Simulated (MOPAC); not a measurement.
**Single-point calculation, with input and output: SiNH2ClF**

- system: SiNH2ClF, multiplicity 2, SMILES N[Si](F)Cl
- method: AM1, ROHF (MOPAC 23.2.5)

The geometry was optimised with AM1.

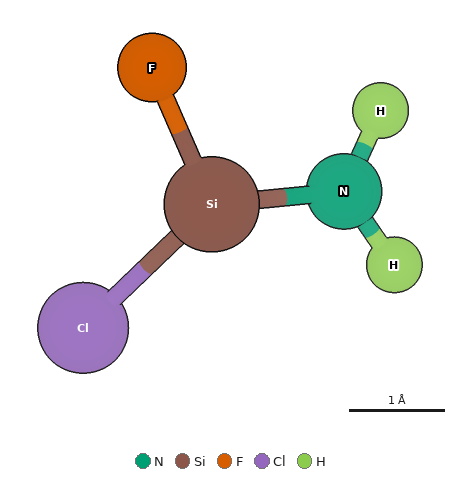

Fig. 1: The structure (ball-and-stick view, seen at an oblique angle).

### Input file (job.mop)
```
AM1 RHF OPEN(1,1) DOUBLET 1SCF AUX(PRECISION=6) T=10M THREADS=1
ClFH2NSi, AM1

N     -0.489662 +1     0.759562 +1    -0.055278 +1
Si     0.434297 +1    -0.594182 +1    -0.395286 +1
F      2.003954 +1    -0.352088 +1    -0.102033 +1
Cl    -0.326123 +1    -2.285838 +1     0.500055 +1
H     -1.466687 +1     0.803495 +1    -0.186693 +1
H     -0.139080 +1     1.602257 +1     0.319797 +1
```

Command:
```bash
mopac job.mop
```

### Output
```
MOPAC v23.2.5
AM1 CALCULATION RESULTS

 *  AM1        - The AM1 Hamiltonian to be used
 *  DOUBLET    - SPIN STATE DEFINED AS A DOUBLET
 *  RHF        - RESTRICTED HARTREE-FOCK CALCULATION
 *  OPEN(M,N)  - THERE ARE 1 ELECTRONS IN 1 LEVELS
 *  1SCF       - DO 1 SCF AND THEN STOP
 *  THREADS=1  - MULTI-THREADING NOT USED
 *  AUX        - OUTPUT AUXILIARY INFORMATION
AM1 RHF OPEN(1,1) DOUBLET 1SCF AUX(PRECISION=6) T=10M THREADS=1
 ClFH2NSi, AM1

   ATOM   CHEMICAL          X               Y               Z
  NUMBER   SYMBOL      (ANGSTROMS)     (ANGSTROMS)     (ANGSTROMS)

     1       N         -0.48966200  *   0.75956200  *  -0.05527800  *
     2      Si          0.43429700  *  -0.59418200  *  -0.39528600  *
     3       F          2.00395400  *  -0.35208800  *  -0.10203300  *
     4      Cl         -0.32612300  *  -2.28583800  *   0.50005500  *
     5       H         -1.46668700  *   0.80349500  *  -0.18669300  *
     6       H         -0.13908000  *   1.60225700  *   0.31979700  *

          CARTESIAN COORDINATES

    NO.       ATOM           X           Y           Z

     1         N         -0.4897      0.7596     -0.0553
     2        Si          0.4343     -0.5942     -0.3953
     3         F          2.0040     -0.3521     -0.1020
     4        Cl         -0.3261     -2.2858      0.5001
     5         H         -1.4667      0.8035     -0.1867
     6         H         -0.1391      1.6023      0.3198

           Empirical Formula: H2 N Si F Cl  =     6 atoms

      MOLECULAR POINT GROUP   :   C1

 DOUBLET STATE CALCULATION

      THERE ARE   12 DOUBLY FILLED LEVELS

      RHF CALCULATION, NO. OF DOUBLY OCCUPIED LEVELS = 12

                       NO. OF SINGLY OCCUPIED LEVELS =    1

 -------------------------------------------------------------------------------
 AM1 RHF OPEN(1,1) DOUBLET 1SCF AUX(PRECISION=6) T=10M THREADS=1
 ClFH2NSi, AM1

     1SCF WAS SPECIFIED, SO BFGS WAS NOT USED
     SCF FIELD WAS ACHIEVED

                              AM1 CALCULATION

          FINAL HEAT OF FORMATION =       -151.46950 KCAL/MOL =    -633.74840 KJ/MOL

          COSMO AREA              =        110.76 SQUARE ANGSTROMS
          COSMO VOLUME            =         98.52 CUBIC ANGSTROMS

          IONIZATION POTENTIAL    =          8.251814 EV          STATE:   1 DOUBLET A
          HOMO (SOMO) LUMO (EV)   =      -11.250 ( -4.370)  0.229
          NO. OF FILLED LEVELS    =         12
          AND NO. OF OPEN LEVELS  =          1
          MOLECULAR WEIGHT        =         98.5594         POINT GROUP:  C1

          MOLECULAR DIMENSIONS (Angstroms)

            Atom       Atom       Distance
            H     6   Cl     4     3.89676
            H     5    F     3     3.52237
           Si     2   Cl     4     0.82197

          SCF CALCULATIONS        =          1

          WALL-CLOCK TIME         =      0.023 SECONDS
          COMPUTATION TIME        =      0.020 SECONDS

   ATOM   CHEMICAL          X               Y               Z
  NUMBER   SYMBOL      (ANGSTROMS)     (ANGSTROMS)     (ANGSTROMS)

     1       N         -0.48966200  *   0.75956200  *  -0.05527800  *
     2      Si          0.43429700  *  -0.59418200  *  -0.39528600  *
     3       F          2.00395400  *  -0.35208800  *  -0.10203300  *
     4      Cl         -0.32612300  *  -2.28583800  *   0.50005500  *
     5       H         -1.46668700  *   0.80349500  *  -0.18669300  *
     6       H         -0.13908000  *   1.60225700  *   0.31979700  *

                             CARTESIAN COORDINATES

   1    N       -0.489662000     0.759562000    -0.055278000
   2   Si        0.434297000    -0.594182000    -0.395286000
   3    F        2.003954000    -0.352088000    -0.102033000
   4   Cl       -0.326123000    -2.285838000     0.500055000
   5    H       -1.466687000     0.803495000    -0.186693000
   6    H       -0.139080000     1.602257000     0.319797000

           Empirical Formula: H2 N Si F Cl  =     6 atoms

      MOLECULAR POINT GROUP   :   C1

                  EIGENVALUES
 -48.08466 -36.36254 -33.24886 -17.79928 -17.49652 -16.21266 -15.57708 -14.74042
 -13.54165 -12.49266 -12.16174 -11.24966  -4.36957   0.22912   1.54218   2.12217
   4.77463   5.62055

              NET ATOMIC CHARGES AND DIPOLE CONTRIBUTIONS

  ATOM NO.   TYPE          CHARGE      No. of ELECS.   s-Pop       p-Pop
    1          N          -0.703162        5.7032     1.50763     4.19553
    2         Si           1.082061        2.9179     0.89752     2.02042
    3          F          -0.418932        7.4189     1.88009     5.53884
    4         Cl          -0.364490        7.3645     1.97996     5.38453
    5          H           0.206957        0.7930     0.79304
    6          H           0.197567        0.8024     0.80243
 DIPOLE           X         Y         Z       TOTAL
 POINT-CHG.    -1.140     1.376    -2.420     3.008
 HYBRID         0.050     1.360     1.549     2.062
 SUM           -1.090     2.736    -0.871     3.071

          ATOMIC ORBITAL ELECTRON POPULATIONS

     Atom    s        px        py        pz
    1  N   1.50763   1.18445   1.28715   1.72394
    2 Si   0.89752   0.46301   0.63487   0.92254
    3  F   1.88009   1.69932   1.92546   1.91406
    4 Cl   1.97996   1.89296   1.64645   1.84513
    5  H   0.79304
    6  H   0.80243

 *                    *
 * JOB ENDED NORMALLY *
 *                    *

 TOTAL JOB TIME:             0.03 SECONDS

 == MOPAC DONE ==
```

### Key numbers

```tsv
quantity	value
outcome	converged
heat of formation	−151.47 kcal/mol
basis functions	18
dipole moment	3.07 D
hardware	1 thread of AMD EPYC (Zen 3), 16 GiB of memory available, shared host
peak memory	0.083 GiB
```

### Remarks

MOPAC's energies along a path are heats of formation.
